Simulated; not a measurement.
# C(111) with F on 75 % of the top atoms and H on the rest: bands and core levels

Wanted: the XPS lines and the band structure of C(111) with F on 75 % of the top atoms and H on the rest.

Main program and level: unnamed code; DFT, PBE, plane-wave PAW, scalar-relativistic; PAW set soft_1.

## 1. The starting structure

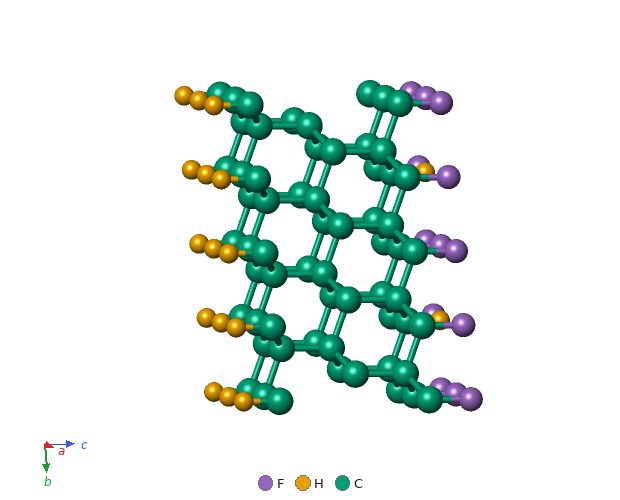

The cell as given, from the side, with the c axis across the page (fluorine purple, hydrogen orange, carbon teal). 1×2×1 cells are drawn. Some periodic images of atoms are drawn too.

The cell holds 32 atoms: 3 F, 5 H and 24 C. Its edges and angles: a = 5.044 Å, b = 5.044 Å, c = 21.024 Å, α = 90.0°, β = 90.0°, γ = 60.0°. It derives from C. How the cell was made: terminated face; group: F; share of top atoms: 0.75; rest: H; oxygen in back bonds: 0; lower face: H. Regions: ad, 4 atoms (3 F and 1 H); L1, 4 atoms (4 C); L2, 4 atoms (4 C); L3, 4 atoms (4 C); mid, 4 atoms (4 C); rest, 12 atoms (8 C and 4 H). Vacuum lies along c.

## 2. Relaxing the atoms

Levels and vacuum steps follow bond lengths, so the atoms are relaxed first. 12 atoms are held to stand for the bulk. A dipole correction cancels the field between unlike faces.

Contents of input.yaml:

```yaml
crystal:
  lattice:
    - [5.044499777, 0.0, 0.0]
    - [2.5222498885, 4.3686649563, 0.0]
    - [0.0, 0.0, 21.0236689229]
  atoms:
    - { symbol: F, position: [0.0, 0.0, 0.667041941] }
    - { symbol: F, position: [0.5, 0.0, 0.667041941] }
    - { symbol: F, position: [0.0, 0.5, 0.667041941] }
    - { symbol: H, position: [0.5, 0.5, 0.654674927] }
    - { symbol: C, position: [0.0, 0.0, 0.606158182] }
    - { symbol: C, position: [0.5, 0.0, 0.606158182] }
    - { symbol: C, position: [0.0, 0.5, 0.606158182] }
    - { symbol: C, position: [0.5, 0.5, 0.606158182] }
    - { symbol: C, position: [0.833333333, 0.333333333, 0.581669016] }
    - { symbol: C, position: [0.333333333, 0.333333333, 0.581669016] }
    - { symbol: C, position: [0.833333333, 0.833333333, 0.581669016] }
    - { symbol: C, position: [0.333333333, 0.833333333, 0.581669016] }
    - { symbol: C, position: [0.833333333, 0.333333333, 0.50820152] }
    - { symbol: C, position: [0.333333333, 0.333333333, 0.50820152] }
    - { symbol: C, position: [0.833333333, 0.833333333, 0.50820152] }
    - { symbol: C, position: [0.333333333, 0.833333333, 0.50820152] }
    - { symbol: C, position: [0.166666667, 0.166666667, 0.483712355] }
    - { symbol: C, position: [0.666666667, 0.166666667, 0.483712355] }
    - { symbol: C, position: [0.166666667, 0.666666667, 0.483712355] }
    - { symbol: C, position: [0.666666667, 0.666666667, 0.483712355] }
    - { symbol: C, position: [0.166666667, 0.166666667, 0.410244859] }
    - { symbol: C, position: [0.666666667, 0.166666667, 0.410244859] }
    - { symbol: C, position: [0.166666667, 0.666666667, 0.410244859] }
    - { symbol: C, position: [0.666666667, 0.666666667, 0.410244859] }
    - { symbol: C, position: [0.0, 0.0, 0.385755694] }
    - { symbol: C, position: [0.5, 0.0, 0.385755694] }
    - { symbol: C, position: [0.0, 0.5, 0.385755694] }
    - { symbol: C, position: [0.5, 0.5, 0.385755694] }
    - { symbol: H, position: [0.0, 0.0, 0.332958059] }
    - { symbol: H, position: [0.5, 0.0, 0.332958059] }
    - { symbol: H, position: [0.0, 0.5, 0.332958059] }
    - { symbol: H, position: [0.5, 0.5, 0.332958059] }
kpoints:
  mp_grid: { grid: [6, 6, 1] }
scf:
  occupations: { method: fermi_dirac, width: 0.02 }
  n_extra_bands: 23
hamiltonian:
  xc: pbe
  pseudopotentials: { kind: paw, paw: { folder: soft_1 } }
output:
  forces: true
  write_potential: true
  volumetric_format: []
efield:
  axis: 3
  dipole_correction: true
relax:
  f_tol: 0.03
  max_steps: 70
  constraints: [{ sites: [20, 21, 22, 23, 24, 25, 26, 27, 28, 29, 30, 31] }]
```

Command:

```console
> dft run input.yaml --threads 4 --pin off --max-ram 11264MiB --backend cpu --events-out ev --progress --plain --runs-dir out
```

Numbers of over 12 decimals in the logs are rounded to 6 here.

Log:

```text
scf.n_extra_bands = 23 over 61 filled bands (N_el = 122.0): the run solves 84 bands
Engine: dft, x86_64-unknown-linux-gnu
Pseudopotentials: kind: paw
Pseudopotential: F, paw, valence charge 7, recommended cutoff 420 eV (normal), soft_1/F.paw
Pseudopotential: H, paw, valence charge 1, recommended cutoff 420 eV (normal), soft_1/H.paw
Pseudopotential: C, paw, valence charge 4, recommended cutoff 420 eV (normal), soft_1/C.paw
Functional definition: PBE
  parameter kappa = 0.804
  parameter beta = 0.066725
  exchange = pbe_x(kappa = kappa, mu = beta*pi^2/3)
  correlation = pbe_c(beta = beta)
Crystal: 32 atoms, lattice volume = 463.314 Å³
Basis set: ecut = 420 eV, 9137 PW (Γ), exchange–correlation on 72×72×288 points (8 copies of the dense FFT grid, shifted against one another)
Bands: 84, of which v1, the nominal top of the filled ones, is band 61 counted from 1 (60 counted from 0)
Symmetry: 6 space group operations
Space group: P3m1 (ITA 156), of the structure as read, at distance tolerance 7.7e-5 Å
k-points: 7 of 36 (time reversal used)
Non-local potential: F, projectors of the file, l = 0: 2, l = 1: 2, l = 2: 1
Non-local potential: H, projectors of the file, l = 0: 2, l = 1: 1
Non-local potential: C, projectors of the file, l = 0: 2, l = 1: 2, l = 2: 1
PAW form: soft (Blöchl's): semilocal exchange-correlation on the pseudo side does not see the compensation charge
PAW one-centre angular grid: F, 110 points (default); XC on 64 Gauss nodes
PAW one-centre angular grid: H, 110 points (default); XC on 64 Gauss nodes
PAW one-centre angular grid: C, 110 points (default); XC on 64 Gauss nodes
Initial density: superposition of atomic densities (neutral atoms: chi_scale 0, normalization atom)
Initial wavefunctions: pseudopotential atomic-orbital guess
Functional: x = pbe(κ = 0.804, μ = 0.219515), c = pbe(β = 0.066725)
SCF iter   1: F=—  HF=-8532.614709 eV  |F-HF|=—  |Δ(HF+E_count)|=         —  Δρ=9.02e-2  dr2=3.02e1  ethr=3.10e-3  p=0.000 e·Å  D=8.09e-7 V/Å  ΔV_dip=-0.00 eV  dr2_dipole=1.38e-1  V_vac-E_F(+/−)=6.81/6.81 eV  ⟨swp⟩=9.0  Hψ=3587  notcnv=0  defer=49
efield: sawtooth ramp at fractional position 0.9500 (placed from the atoms, in the widest stretch of the axis that holds none; the zero of the levels goes with the place), width 0.1000; the density the first Hamiltonian is built on has a dipole p = 0.000 e·Å; the dipole correction subtracts the counter field D = 8.09e-7 V/Å, which shifts the + side's vacuum level by -0.00 eV against the − side's; the planar-averaged density in the ramp window peaks in size at 3.5e-6 e/Å³
preconditioner: auto → Resta (q_TF=auto, 2.184 Å⁻¹)  ε∞=2.2  [insulator: Δε(μ)=5.635 eV  Ē_g=17.098 eV  σ=0.020 eV  W_gap=1.00  n_scr=80 (ndim 8)  ℏωp=19.1 eV  f_vac=0.552  D(μ)=0.00/eV (n_scr^D=0)  ε∞_Penn≈2.2  vacuum switching on, ρ_ref=2.1e-2 e/Å³]
SCF iter   2: F=—  HF=-8523.737583 eV  |F-HF|=—  |Δ(HF+E_count)|=    8.88e0  Δρ=4.24e-2  dr2=5.70e0  ethr=3.10e-3  p=-0.255 e·Å  D=-9.96e-2 V/Å  ΔV_dip=2.09 eV  dr2_dipole=4.64e-4  V_vac-E_F(+/−)=5.57/3.47 eV  ⟨swp⟩=5.3  Hψ=1237  notcnv=0  defer=128
SCF iter   3: F=—  HF=-8522.146953 eV  |F-HF|=—  |Δ(HF+E_count)|=    1.59e0  Δρ=8.47e-3  dr2=2.55e-1  ethr=3.10e-3  p=-0.272 e·Å  D=-1.06e-1 V/Å  ΔV_dip=2.23 eV  dr2_dipole=1.22e-2  V_vac-E_F(+/−)=4.56/2.32 eV  ⟨swp⟩=8.9  Hψ=1367  notcnv=0  defer=128
SCF iter   4: F=—  HF=-8522.114790 eV  |F-HF|=—  |Δ(HF+E_count)|=   3.22e-2  Δρ=3.00e-3  dr2=2.09e-2  ethr=2.09e-4  p=-0.343 e·Å  D=-1.34e-1 V/Å  ΔV_dip=2.81 eV  dr2_dipole=1.62e-3  V_vac-E_F(+/−)=4.86/2.05 eV  ⟨swp⟩=8.1  Hψ=1370  notcnv=0  defer=131
SCF iter   5: F=—  HF=-8522.118753 eV  |F-HF|=—  |Δ(HF+E_count)|=   3.96e-3  Δρ=9.19e-4  dr2=3.91e-3  ethr=1.72e-5  p=-0.317 e·Å  D=-1.24e-1 V/Å  ΔV_dip=2.61 eV  dr2_dipole=8.96e-4  V_vac-E_F(+/−)=4.76/2.15 eV  ⟨swp⟩=6.1  Hψ=1151  notcnv=0  defer=129
SCF iter   6: F=—  HF=-8522.119431 eV  |F-HF|=—  |Δ(HF+E_count)|=   6.78e-4  Δρ=2.65e-4  dr2=3.07e-4  ethr=3.20e-6  p=-0.333 e·Å  D=-1.30e-1 V/Å  ΔV_dip=2.73 eV  dr2_dipole=3.85e-5  V_vac-E_F(+/−)=4.86/2.13 eV  ⟨swp⟩=5.9  Hψ=1082  notcnv=0  defer=127
SCF iter   7: F=—  HF=-8522.119593 eV  |F-HF|=—  |Δ(HF+E_count)|=   1.62e-4  Δρ=9.00e-5  dr2=2.08e-5  ethr=2.51e-7  p=-0.330 e·Å  D=-1.29e-1 V/Å  ΔV_dip=2.71 eV  dr2_dipole=1.78e-9  V_vac-E_F(+/−)=4.85/2.14 eV  ⟨swp⟩=2.1  Hψ=995  notcnv=0  defer=126
SCF iter   8: F=-8522.119622 eV  HF=-8522.119622 eV  |F-HF|=3.57e-7  |Δ(HF+E_count)|=   2.87e-5  Δρ=2.75e-5  dr2=2.53e-6  ethr=1.71e-8  p=-0.331 e·Å  D=-1.29e-1 V/Å  ΔV_dip=2.71 eV  dr2_dipole=4.83e-8  V_vac-E_F(+/−)=4.85/2.13 eV  ⟨swp⟩=12.7  Hψ=5863  notcnv=0
SCF 1 converged in 8 iterations: F = -8522.119622 eV  dr2 = 2.53e-6
  greatest PAW one-centre occupation: 0.934 electrons in one spin orbital (limit 2), on the F atom at site 1 (counted from 0), in its partial waves of l = 0
relax step   1: F+E_penalty+E_count = -8522.11962202 eV  Δ(F+E_penalty+E_count) = +0.000e0 eV  max|allowed force component| = 4.880e0 eV/Å  Δτ_max = 0.0000 Å  (8 SCF iters, dr2 threshold 2.25e-5 eV, accepted)
Initial density: handed on by an earlier stage of this run
Initial wavefunctions: those handed on with the density
iter 1 solved again at ethr=1.44e-4 eV; its pass at ethr=3.10e-3 eV (dr2=1.76e-1 eV) is discarded
SCF iter   1: F=—  HF=-8522.797292 eV  |F-HF|=—  |Δ(HF+E_count)|=         —  Δρ=1.18e-2  dr2=1.76e-1  ethr=1.44e-4  p=-0.331 e·Å  D=-1.29e-1 V/Å  ΔV_dip=2.71 eV  dr2_dipole=9.55e-3  V_vac-E_F(+/−)=4.85/2.14 eV  ⟨swp⟩=3.3  Hψ=2461  notcnv=0  defer=128
efield: sawtooth ramp at fractional position 0.9500 (handed on by an earlier solve), width 0.1000; the density the first Hamiltonian is built on has a dipole p = -0.331 e·Å; the dipole correction subtracts the counter field D = -1.29e-1 V/Å, which shifts the + side's vacuum level by +2.71 eV against the − side's; the planar-averaged density in the ramp window peaks in size at 6.4e-6 e/Å³
preconditioner: auto → Resta (q_TF=auto, 2.184 Å⁻¹)  ε∞=2.4  [insulator: Δε(μ)=2.700 eV  Ē_g=16.286 eV  σ=0.020 eV  W_gap=1.00  n_scr=80 (ndim 8)  ℏωp=19.1 eV  f_vac=0.567  D(μ)=0.00/eV (n_scr^D=0)  ε∞_Penn≈2.4  vacuum switching on, ρ_ref=1.9e-2 e/Å³]
SCF iter   2: F=—  HF=-8522.754517 eV  |F-HF|=—  |Δ(HF+E_count)|=   4.28e-2  Δρ=5.06e-3  dr2=2.29e-2  ethr=1.44e-4  p=-0.380 e·Å  D=-1.48e-1 V/Å  ΔV_dip=3.12 eV  dr2_dipole=3.19e-4  V_vac-E_F(+/−)=5.23/2.11 eV  ⟨swp⟩=6.4  Hψ=1006  notcnv=0  defer=125
[...]
SCF iter   2: F=—  HF=-8522.909610 eV  |F-HF|=—  |Δ(HF+E_count)|=   6.76e-5  Δρ=2.62e-4  dr2=5.88e-5  ethr=3.42e-7  p=-0.450 e·Å  D=-1.76e-1 V/Å  ΔV_dip=3.70 eV  dr2_dipole=4.58e-9  V_vac-E_F(+/−)=5.84/2.15 eV  ⟨swp⟩=2.0  Hψ=1118  notcnv=0  defer=122
SCF iter   3: F=—  HF=-8522.909683 eV  |F-HF|=—  |Δ(HF+E_count)|=   7.31e-5  Δρ=7.82e-5  dr2=8.13e-6  ethr=4.82e-8  p=-0.450 e·Å  D=-1.76e-1 V/Å  ΔV_dip=3.70 eV  dr2_dipole=2.74e-7  V_vac-E_F(+/−)=5.84/2.15 eV  ⟨swp⟩=2.0  Hψ=907  notcnv=0  defer=122
SCF iter   4: F=—  HF=-8522.909684 eV  |F-HF|=—  |Δ(HF+E_count)|=   1.55e-6  Δρ=2.17e-5  dr2=1.02e-6  ethr=6.66e-9  p=-0.450 e·Å  D=-1.76e-1 V/Å  ΔV_dip=3.69 eV  dr2_dipole=8.37e-8  V_vac-E_F(+/−)=5.84/2.15 eV  ⟨swp⟩=2.0  Hψ=893  notcnv=0  defer=122
SCF iter   5: F=-8522.909684 eV  HF=-8522.909684 eV  |F-HF|=6.83e-8  |Δ(HF+E_count)|=   1.21e-8  Δρ=5.27e-6  dr2=9.73e-8  ethr=8.20e-11  p=-0.450 e·Å  D=-1.76e-1 V/Å  ΔV_dip=3.69 eV  dr2_dipole=1.12e-8  V_vac-E_F(+/−)=5.84/2.15 eV  ⟨swp⟩=9.9  Hψ=4935  notcnv=0
SCF 5 converged in 5 iterations: F = -8522.909684 eV  dr2 = 9.73e-8
relax step   5: F+E_penalty+E_count = -8522.90968418 eV  Δ(F+E_penalty+E_count) = -2.116e-4 eV  max|allowed force component| = 1.166e-2 eV/Å  Δτ_max = 0.0024 Å  (5 SCF iters, accepted)
NSCF: frozen V_eff on 7 k-points
the search or the solves at the SCF's close seem to have found levels that the self-consistency loop had missed (the run counts 2). By its estimate they hold under 1e-12 electrons; where the run keeps them, the occupations were computed again with them
WARN: The output density's exchange-correlation potential varies sharply where the density is thin. Do not read a vacuum level from v_tot or v_xc, or from such a field of the output density. On a cell that repeats whose density bears no net charge and no dipole along the vacuum's axis use v_es (v_loc + v_h of the components); under efield.dipole_correction with no amplitude use v_es + v_field, which holds any externa [...]
SCF converged after 5 iterations
Free energy (F): -8522.909684 eV
Harris-Foulkes:  -8522.909684 eV  (|F-HF|=6.83e-8)
Internal energy: -8522.909684 eV  (E = F + TS)
E sigma→0 (E₀):  -8522.909684 eV
Fermi energy:    2.156985 eV
Dipole field:    D = -0.175624 V/Å  (p = -0.449675 e·Å, saw-weighted, corrected)
Work function:   Φ+ = 5.8414 eV   Φ− = 2.1493 eV
Levels:          The Fermi level and band energies are counted from a zero that moves with the ramp; work functions are not
--- Per-component energies (eV) ---
  E_band       = -976.933092
  E_kinetic    = 2810.039148
  E_local      = -89381.696183  (includes V_loc(G=0)·N_el)
  E_nonlocal   = 815.212026
  E_hartree    = 43468.917821
  E_xc         = -1416.547357
  E_vxc        = -1762.323557  (∫ρ·V_xc dr)
  E_paw        = -3016.299513  (= ΣΔE_a)
  E_vpaw       = -406.084562  (= ΣTr[D̂ρ^β])
  E_aug_tail   = -0.002725  (compensation charges beyond the density's cutoff)
  E_efield     = 0.039487  (sawtooth field / dipole correction)
  E_vefield    = 10.088270  (∫n·V_field dr)
  E_ewald      = 38197.427613
  E_smearing   = -0.000000  (= −TS)
  E_closure    = -0.000000  (closes the sum)
  Σ components = -8522.909684   (vs F -8522.909684, Δ=0.00e0)
--- Forces (eV/Å), atoms counted from 1 ---
  atom   1  F     -0.00018577    -0.00010726     0.00009964
  atom   2  F      0.00018577    -0.00010726     0.00009964
  atom   3  F     -0.00000000     0.00021451     0.00009964
  atom   4  H      0.00000000     0.00000000    -0.00354474
  atom   5  C     -0.00546342    -0.00315431    -0.00794274
  atom   6  C      0.00546342    -0.00315431    -0.00794274
  atom   7  C     -0.00000000     0.00630862    -0.00794274
  atom   8  C      0.00000000    -0.00000000     0.00562620
  atom   9  C     -0.00006557     0.00003786     0.00025750
  atom  10  C      0.00006557     0.00003786     0.00025750
  atom  11  C      0.00000000     0.00000000     0.00308574
  atom  12  C     -0.00000000    -0.00007572     0.00025750
  atom  13  C     -0.00013067     0.00007544    -0.00372632
  atom  14  C      0.00013067     0.00007544    -0.00372632
  atom  15  C     -0.00000000    -0.00000000    -0.00224154
  atom  16  C     -0.00000000    -0.00015088    -0.00372632
  atom  17  C      0.00000000     0.00000000     0.00678527
  atom  18  C     -0.00000000    -0.00248306     0.01165643
  atom  19  C     -0.00215039     0.00124153     0.01165643
  atom  20  C      0.00215039     0.00124153     0.01165643
  atom  21  C     -0.00000000    -0.00000000    -0.90051684
  atom  22  C     -0.00000000     0.00256246    -0.88198053
  atom  23  C      0.00221915    -0.00128123    -0.88198053
  atom  24  C     -0.00221915    -0.00128123    -0.88198053
  atom  25  C      0.00133099     0.00076845     0.76888183
  atom  26  C     -0.00133099     0.00076845     0.76888183
  atom  27  C      0.00000000    -0.00153690     0.76888183
  atom  28  C      0.00000000     0.00000000     0.77034669
  atom  29  H     -0.00077628    -0.00044818     0.11447637
  atom  30  H      0.00077628    -0.00044818     0.11447637
  atom  31  H      0.00000000     0.00089637     0.11447637
  atom  32  H      0.00000000    -0.00000000     0.11449110
  max |Σ_I F_I| component: 8.02e-4 eV/Å
--- Band table (eV; the first three rows and the last of 7) ---
  k-point 0: bands = [... 57 lower, -0.1302, -0.1302, 0.7935, 0.7935, 3.5067, 5.2719, 6.0008, 6.1122, ... 19 higher]
  k-point 1: bands = [... 57 lower, -0.7462, -0.3923, 0.1382, 0.5558, 3.6758, 5.4783, 5.8920, 6.2920, ... 19 higher]
  k-point 2: bands = [... 57 lower, -1.2946, -0.9465, -0.9077, -0.0136, 4.1641, 5.6272, 6.0414, 6.2483, ... 19 higher]
  k-point 6: bands = [... 57 lower, -1.7818, -1.3597, -1.1739, -0.7874, 5.4510, 5.4533, 5.4534, 6.9897, ... 19 higher]
--- Relaxed structure (5 steps of the walk, 5 accepted, 0 SCFs on fresh bases) ---
  F+E_penalty+E_count = -8522.90968418 eV   max|allowed force component| = 1.166e-2 eV/Å
  atoms:
    - { symbol: F, position: [-0.000112487, -0.000112487, 0.671594] }
    - { symbol: F, position: [0.500225, -0.000112487, 0.671594] }
    - { symbol: F, position: [-0.000112487, 0.500225, 0.671594] }
    - { symbol: H, position: [0.5, 0.5, 0.658433] }
    - { symbol: C, position: [0.000294356, 0.000294356, 0.605723] }
    - { symbol: C, position: [0.499411, 0.000294356, 0.605723] }
    - { symbol: C, position: [0.000294356, 0.499411, 0.605723] }
    - { symbol: C, position: [0.5, 0.5, 0.606282] }
    - { symbol: C, position: [0.832060, 0.333970, 0.582173] }
    - { symbol: C, position: [0.333970, 0.333970, 0.582173] }
    - { symbol: C, position: [0.833333, 0.833333, 0.582085] }
    - { symbol: C, position: [0.333970, 0.832060, 0.582173] }
    - { symbol: C, position: [0.833698, 0.333151, 0.508311] }
    - { symbol: C, position: [0.333151, 0.333151, 0.508311] }
    - { symbol: C, position: [0.833333, 0.833333, 0.508205] }
    - { symbol: C, position: [0.333151, 0.833698, 0.508311] }
    - { symbol: C, position: [0.166667, 0.166667, 0.483721] }
    - { symbol: C, position: [0.666596, 0.166807, 0.483790] }
    - { symbol: C, position: [0.166807, 0.666596, 0.483790] }
    - { symbol: C, position: [0.666596, 0.666596, 0.483790] }
    - { symbol: C, position: [0.166667, 0.166667, 0.410245] }
    - { symbol: C, position: [0.666667, 0.166667, 0.410245] }
    - { symbol: C, position: [0.166667, 0.666667, 0.410245] }
    - { symbol: C, position: [0.666667, 0.666667, 0.410245] }
    - { symbol: C, position: [0.0, 0.0, 0.385756] }
    - { symbol: C, position: [0.5, 0.0, 0.385756] }
    - { symbol: C, position: [0.0, 0.5, 0.385756] }
    - { symbol: C, position: [0.5, 0.5, 0.385756] }
    - { symbol: H, position: [0.0, 0.0, 0.332958] }
    - { symbol: H, position: [0.5, 0.0, 0.332958] }
    - { symbol: H, position: [0.0, 0.5, 0.332958] }
    - { symbol: H, position: [0.5, 0.5, 0.332958] }
```

The job ended after 2.3 min (4 threads of Intel Xeon at 2.50GHz (Skylake/Cascade Lake), shared host; peak memory 1.1 GiB).

Step by step:

| step | energy less that of the first step (eV) | largest force component (eV/Å) |
| --- | --- | --- |
| 1 | 0.0000 | 4.8802 |
| 2 | -0.6345 | 2.1574 |
| 3 | -0.7802 | 0.5057 |
| 4 | -0.7899 | 0.0590 |
| 5 | -0.7901 | 0.0117 |

Forces are held to the 6 operations that the run works with; a distortion that breaks them can't arise in this run.

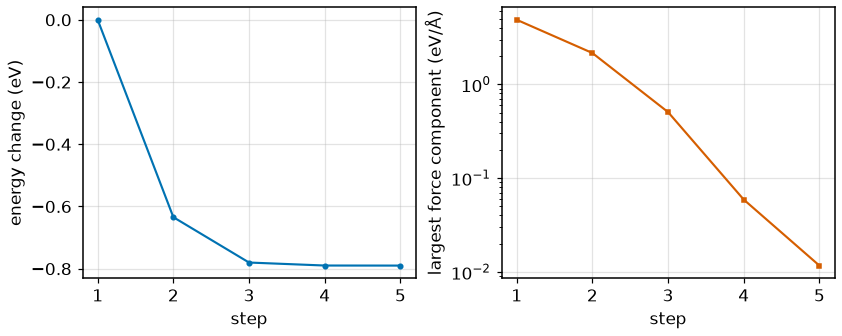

Energy and largest force along the relaxation.

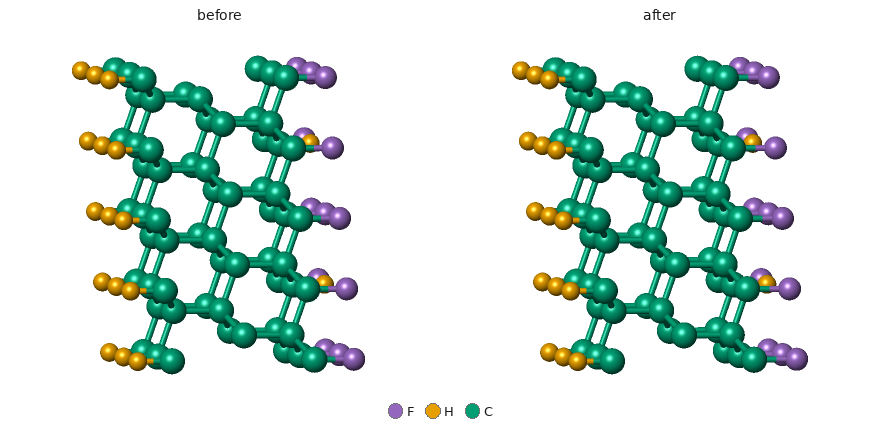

The structure before and after the relaxation, drawn at the same scale.

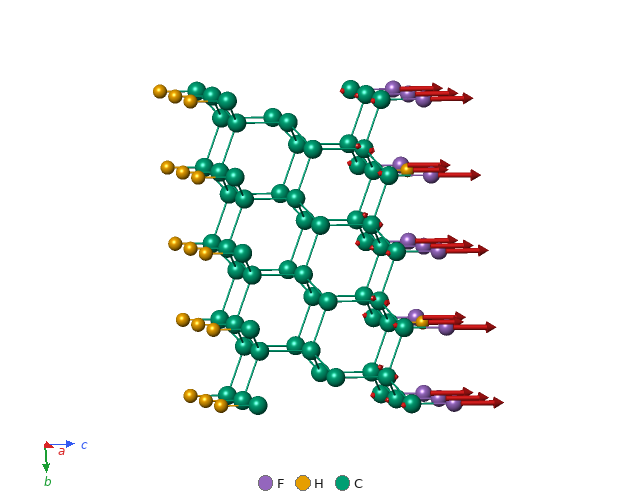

Displacements in the relaxation, exaggerated; the longest in the cell stands for 0.10 Å. 1×2×1 cells are drawn. Some periodic images of atoms are drawn too.

The atoms that moved most (Å):

| atom | dx | dy | dz | length |
| --- | --- | --- | --- | --- |
| F3 | 0.000 | 0.001 | 0.096 | 0.096 |
| F1 | -0.001 | 0.000 | 0.096 | 0.096 |
| F2 | 0.001 | 0.000 | 0.096 | 0.096 |
| H4 | 0.000 | 0.000 | 0.079 | 0.079 |
| C10 | 0.005 | 0.003 | 0.011 | 0.012 |
| C9 | -0.005 | 0.003 | 0.011 | 0.012 |
| C12 | 0.000 | -0.006 | 0.011 | 0.012 |
| C6 | -0.002 | 0.001 | -0.009 | 0.009 |

This step gave:

* free energy: -8522.9097 eV
* Fermi energy: 2.157 eV
* symmetry operations: 6
* gap on the k-mesh: 2.713 eV
* ionisation potential, upper face: 7.206 eV
* upper vacuum level less the lowest empty level (Kohn–Sham affinity): 4.493 eV
* ionisation potential, lower face: 3.512 eV

The relaxation ends 25 meV an atom lower, with a largest force component of 0.012 eV/Å on the free atoms.

(Continued in part 2 of 4.)

[Logs are printed without paths, hosts, clocks, repeated set-up lines and the standing remarks that a program may print on its own settings, such as how far it seeks lower states.]

[Hosts, paths, dates, database ids (printed as entryN), source tags and the programs' standing remarks are cut or masked in the printed files.]

[Maps of the electrostatic potential energy from the program leave out the sawtooth potential of an applied field or a dipole correction, so their vacuum need not be flat; work functions include it.]
